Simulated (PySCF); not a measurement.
# Run report: C4H12BN, geometry relaxation

System: C4H12BN, SMILES CCB(N)CC.
Method: PBE0-D3(BJ)/def2-SVP geometry optimisation from a GFN2-xTB Hessian, gas phase (PySCF 2.14.0).

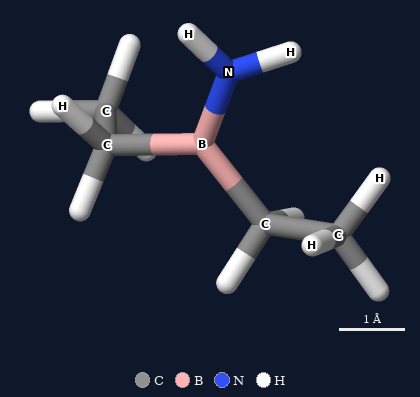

**Figure 1.** The starting structure (stick view, seen at a tilt). Bond lengths as drawn: B–C 1.59 to 1.60 Å, B–N 1.38 Å, C–C 1.53 Å, C–H 1.09 Å and H–N 1.01 Å.

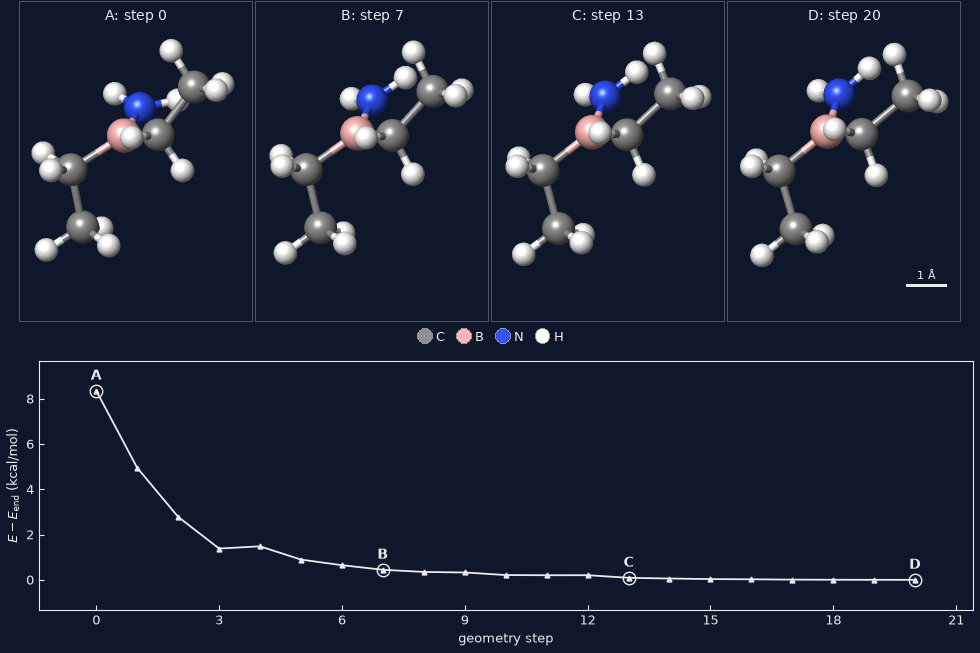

**Figure 2.** Frames of the relaxation (ball-and-stick view, seen at an oblique angle) above the curves, on which the letters mark them (steps are counted from 0).

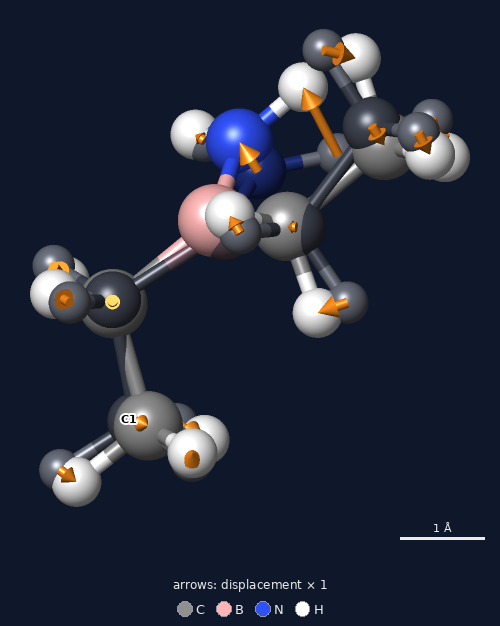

**Figure 3.** Start (faint) and end (solid) with the displacements as orange arrows, at true length (ball-and-stick view, seen at an oblique angle). The two geometries are laid on each other by the best rigid fit. H12 moves most after the best rigid fit: 1.00 Å. Largest moves by element: H 1.00 Å, N 0.43 Å, C 0.29 Å, B 0.16 Å. Among the contacts that change: B3–N4 1.382 → 1.399 Å, C1–H7 1.088 → 1.102 Å, C2–H10 1.092 → 1.105 Å, C2–B3 1.599 → 1.590 Å. Among the angles that change: B3–C2–H10 111.3° → 108.2°, C1–C2–B3 111.3° → 113.5°. Over 20 geometry steps the energy falls by 8.35 kcal/mol. Largest force component: 1.2 eV/Å at the start, 0.017 eV/Å at the end. (Atoms are counted from 1 in the order of the input.)

The input that produced these results follows, with the program's output.

## Input
```
{"job": {"kind": "geom", "xc": "PBE0", "basis": "def2-SVP", "d3": "d3bj", "grid": 1, "maxiter": 40}, "charge": 0, "multiplicity": 1}
C     -2.216426    -0.199460    -0.975782
C     -1.536076    -0.583716     0.344462
B     -0.091702     0.090073     0.472010
N      0.020563     1.315330     1.100930
C      1.184512    -0.634355    -0.151773
C      2.539066    -0.257605     0.450015
H     -2.332823     0.880275    -1.046001
H     -1.617927    -0.530185    -1.821595
H     -3.201874    -0.656072    -1.055681
H     -1.470877    -1.672729     0.384996
H     -2.191241    -0.278385     1.164380
H      0.723211     1.998584     0.873391
H     -0.600528     1.622211     1.830883
H      1.218041    -0.438110    -1.226884
H      1.056673    -1.716872    -0.061116
H      2.572035    -0.506907     1.509220
H      2.725065     0.809254     0.339441
H      3.348219    -0.792748    -0.045073
```

The first line tells a small driver script what to run in PySCF; the rest is the geometry in Å.

Launch command:
```bash
OMP_NUM_THREADS=1 python <driver script> task.json out
```

## The program's output
```
step      E/eV     max force
  0     -6499.29343   1.3698
  1     -6499.44096   0.9480
  2     -6499.53494   1.0796
  3     -6499.59566   0.6155
  4     -6499.59141   1.5136
  5     -6499.61682   0.5450
  6     -6499.62755   0.6630
  7     -6499.63632   0.4259
  8     -6499.64049   0.3016
  9     -6499.64148   0.3086
 10     -6499.64642   0.3229
 11     -6499.64677   0.4520
 12     -6499.64673   0.4579
 13     -6499.65170   0.1709
 14     -6499.65308   0.2010
 15     -6499.65418   0.1299
 16     -6499.65456   0.0966
 17     -6499.65521   0.0787
 18     -6499.65544   0.0568
 19     -6499.65556   0.0359
 20     -6499.65559   0.0177
```

## Trajectory as extended XYZ (Å, eV, eV/Å), 6 of the 21 frames kept, from step=0 to step=20
```
18
Properties=species:S:1:pos:R:3:forces:R:3 step=0 energy=-6499.29343
C    -2.2164   -0.1995   -0.9758    0.4110  -0.0800   0.5650
C    -1.5361   -0.5837    0.3445    0.2770   0.0820   0.0290
B    -0.0917    0.0901    0.4720   -0.3020  -1.2320  -0.5170
N     0.0206    1.3153    1.1009    0.1000   0.8130   0.3850
C     1.1845   -0.6344   -0.1518    0.1670   0.4880   0.1780
C     2.5391   -0.2576    0.4500   -0.6300  -0.1460  -0.3240
H    -2.3328    0.8803   -1.0460   -0.0860   0.4490  -0.1190
H    -1.6179   -0.5302   -1.8216    0.1840  -0.1030  -0.4620
H    -3.2019   -0.6561   -1.0557   -0.3810  -0.1490  -0.1030
H    -1.4709   -1.6727    0.3850    0.0490  -0.4060   0.0970
H    -2.1912   -0.2784    1.1644   -0.2120   0.1080   0.3610
H     0.7232    1.9986    0.8734    0.5730  -0.0690   0.3440
H    -0.6005    1.6222    1.8309   -0.5330   0.2850  -0.2270
H     1.2180   -0.4381   -1.2269   -0.0710  -0.0210  -0.5060
H     1.0567   -1.7169   -0.0611   -0.2210  -0.3200  -0.0460
H     2.5720   -0.5069    1.5092    0.0760   0.0050   0.4420
H     2.7251    0.8093    0.3394    0.2200   0.4360   0.0520
H     3.3482   -0.7927   -0.0451    0.3790  -0.1400  -0.1480
18
Properties=species:S:1:pos:R:3:forces:R:3 step=4 energy=-6499.59141
C    -2.1363   -0.2560   -1.0299   -0.0280   0.0140  -0.0450
C    -1.5822   -0.5408    0.3772   -0.1190   0.0050  -0.0530
B    -0.1250    0.0694    0.5407    0.0660   0.2550   0.1350
N     0.0496    1.2522    1.2803    1.4270   0.2990  -0.1500
C     1.1250   -0.6200   -0.1573    0.0530  -0.0140  -0.1360
C     2.5075   -0.1934    0.3348    0.0270   0.0440   0.1440
H    -2.2218    0.8321   -1.2204    0.0430  -0.1810   0.0560
H    -1.4839   -0.6707   -1.8238   -0.1060   0.0590   0.1730
H    -3.1432   -0.6874   -1.1786    0.1080   0.0240   0.0210
H    -1.5489   -1.6369    0.5429   -0.0280   0.1580  -0.0330
H    -2.2788   -0.1309    1.1383    0.1030  -0.0720  -0.1400
H     0.9713    1.7455    1.3494   -1.3270  -0.7280   0.0060
H    -0.6939    1.6948    1.7961   -0.1330   0.1710   0.0360
H     1.0412   -0.4695   -1.2580    0.0160  -0.0020   0.2350
H     1.0003   -1.7130   -0.0315    0.0550   0.0530  -0.0080
H     2.6064   -0.3423    1.4300   -0.0160   0.0170  -0.2400
H     2.7175    0.8767    0.1396   -0.0840  -0.1290  -0.0130
H     3.3232   -0.7612   -0.1441   -0.0570   0.0270   0.0120
18
Properties=species:S:1:pos:R:3:forces:R:3 step=8 energy=-6499.64049
C    -2.1166   -0.2492   -1.0560   -0.0200  -0.0680   0.0120
C    -1.5986   -0.5132    0.3616    0.0420   0.0790   0.0100
B    -0.1244    0.0488    0.5883   -0.0680   0.0480  -0.0430
N     0.0597    1.2068    1.3532   -0.0290   0.0730  -0.0210
C     1.1189   -0.6574   -0.1016    0.1680   0.0790  -0.1640
C     2.5180   -0.1652    0.2916   -0.1700  -0.0070   0.1450
H    -2.1696    0.8294   -1.2726    0.0140   0.0270   0.0020
H    -1.4582   -0.6988   -1.8173   -0.0310   0.0020   0.0040
H    -3.1290   -0.6607   -1.2122    0.0660   0.0090   0.0010
H    -1.5985   -1.6012    0.5478   -0.0130  -0.0320   0.0020
H    -2.3053   -0.0805    1.0934    0.0290  -0.0010  -0.0050
H     0.9611    1.6508    1.4858   -0.0670  -0.0600   0.0240
H    -0.7125    1.7226    1.7601    0.0970  -0.0670   0.0000
H     0.9734   -0.5411   -1.2023    0.0510  -0.0510   0.2760
H     1.0288   -1.7493    0.0660    0.0620   0.0990  -0.0110
H     2.7077   -0.3123    1.3770   -0.0470   0.0590  -0.2920
H     2.6563    0.9135    0.0748   -0.0730  -0.1760   0.0440
H     3.3167   -0.6946   -0.2519   -0.0110  -0.0110   0.0180
18
Properties=species:S:1:pos:R:3:forces:R:3 step=12 energy=-6499.64673
C    -2.1043   -0.2465   -1.0714   -0.0770  -0.1150   0.0460
C    -1.6073   -0.4928    0.3520    0.0600  -0.0130   0.0430
B    -0.1283    0.0413    0.5982   -0.1490  -0.1650  -0.2400
N     0.0632    1.1765    1.3793    0.3070   0.2970   0.1650
C     1.1148   -0.6686   -0.0887    0.0840  -0.0180  -0.0340
C     2.5049   -0.1412    0.2653   -0.0650   0.0170   0.0660
H    -2.1523    0.8251   -1.2962   -0.0040   0.2020  -0.0530
H    -1.4387   -0.7008   -1.8166    0.0730  -0.0680  -0.1020
H    -3.1125   -0.6593   -1.2411    0.0180   0.0000   0.0140
H    -1.6291   -1.5758    0.5573   -0.0080  -0.0940   0.0130
H    -2.3143   -0.0391    1.0668   -0.0210   0.0340   0.0520
H     0.9796    1.5829    1.5387   -0.1330  -0.0440   0.0150
H    -0.6892    1.6944    1.8113   -0.0490  -0.0080   0.0320
H     0.9553   -0.6050   -1.1856    0.0220  -0.0200   0.1110
H     1.0491   -1.7532    0.1281    0.0220   0.0700  -0.0160
H     2.7155   -0.2445    1.3476   -0.0380   0.0290  -0.1460
H     2.6140    0.9298    0.0094   -0.0250  -0.1040   0.0290
H     3.3076   -0.6748   -0.2684   -0.0160   0.0010   0.0050
18
Properties=species:S:1:pos:R:3:forces:R:3 step=16 energy=-6499.65456
C    -2.0812   -0.2625   -1.0963    0.0110   0.0400  -0.0830
C    -1.6160   -0.4659    0.3457    0.0600   0.0230   0.0050
B    -0.1340    0.0481    0.6090   -0.0280  -0.0420  -0.0580
N     0.0754    1.1466    1.4467    0.0660   0.0680   0.0190
C     1.1027   -0.6627   -0.0880    0.0150   0.0070   0.0020
C     2.4903   -0.1168    0.2280    0.0020   0.0360   0.0410
H    -2.0716    0.8055   -1.3789   -0.0070  -0.0800   0.0210
H    -1.4283   -0.7901   -1.8121   -0.0410   0.0230   0.0290
H    -3.1073   -0.6337   -1.2554    0.0280   0.0130  -0.0150
H    -1.6588   -1.5424    0.5847   -0.0060  -0.0640   0.0190
H    -2.3275    0.0216    1.0332   -0.0360   0.0330   0.0370
H     0.9915    1.5340    1.6343   -0.0140  -0.0170   0.0100
H    -0.6755    1.6433    1.9063   -0.0290   0.0050   0.0190
H     0.9279   -0.6372   -1.1803    0.0020  -0.0060   0.0100
H     1.0496   -1.7393    0.1634    0.0050   0.0140  -0.0020
H     2.7149   -0.1751    1.3088   -0.0190   0.0030  -0.0790
H     2.5876    0.9432   -0.0690   -0.0090  -0.0650   0.0170
H     3.2884   -0.6679   -0.2942    0.0000   0.0090   0.0070
18
Properties=species:S:1:pos:R:3:forces:R:3 step=20 energy=-6499.65559
C    -2.0669   -0.2726   -1.1099    0.0060   0.0000   0.0040
C    -1.6218   -0.4469    0.3439    0.0070   0.0070  -0.0090
B    -0.1370    0.0527    0.6165    0.0030   0.0020  -0.0080
N     0.0817    1.1327    1.4786    0.0170  -0.0010  -0.0050
C     1.0951   -0.6599   -0.0871   -0.0060   0.0010   0.0010
C     2.4825   -0.1051    0.2069    0.0040  -0.0010  -0.0040
H    -2.0485    0.7870   -1.4128    0.0030  -0.0010  -0.0030
H    -1.4089   -0.8178   -1.8054   -0.0030   0.0000   0.0050
H    -3.0916   -0.6408   -1.2781   -0.0040  -0.0020   0.0020
H    -1.6796   -1.5187    0.6085   -0.0020  -0.0100   0.0070
H    -2.3372    0.0650    1.0119   -0.0060   0.0050   0.0030
H     1.0015    1.4993    1.6879   -0.0120  -0.0060  -0.0030
H    -0.6669    1.6193    1.9536   -0.0080   0.0060   0.0070
H     0.9099   -0.6555   -1.1772    0.0000   0.0030  -0.0040
H     1.0489   -1.7317    0.1838   -0.0020  -0.0070   0.0010
H     2.7177   -0.1491    1.2834    0.0020  -0.0020   0.0070
H     2.5705    0.9495   -0.1032    0.0020   0.0070  -0.0020
H     3.2785   -0.6587   -0.3156   -0.0010   0.0010   0.0010
```

## Results in brief

| quantity | value |
| --- | --- |
| outcome | converged |
| total energy | −238.857939 hartree |
| hardware | 1 CPU thread, shared host |
| wall time | 2.7 min |
| peak memory | 0.6 GiB |

Hardware: one thread of Arm Neoverse V1. The machine was shared with other jobs.
